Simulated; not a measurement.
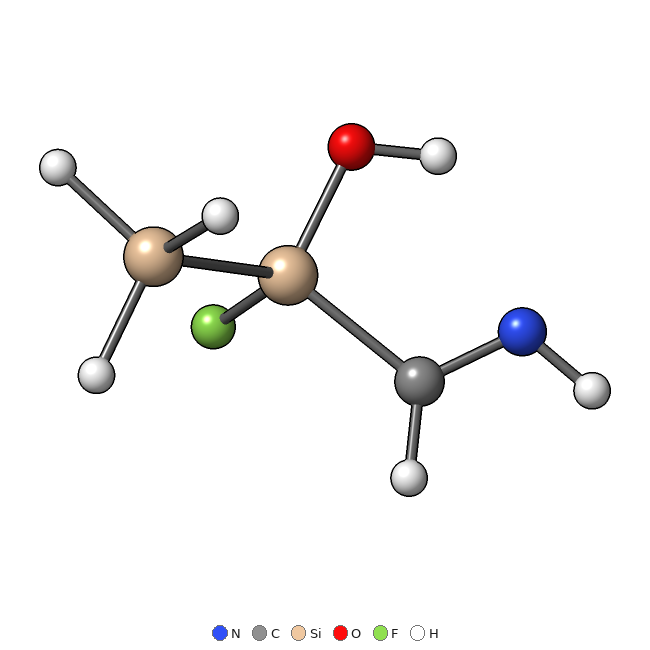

Source: calculation with the program.

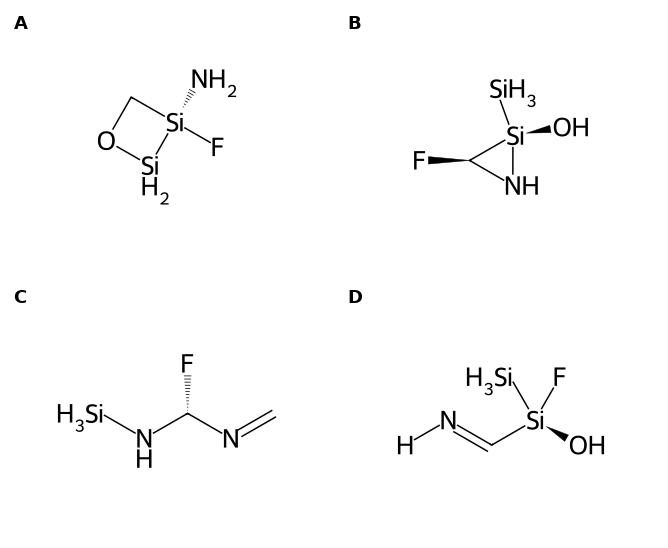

Which structural formula matches the 3D model?

D, `[H]/N=C/[Si@@](O)(F)[SiH3]`.

Cost: 4 timed runs behind this needed 30 to 45 s of wall time each, on 2 threads of AMD EPYC 7R13, plus one NVIDIA H100 GPU for 2 of the runs. Shared hosts and GPUs; development build.
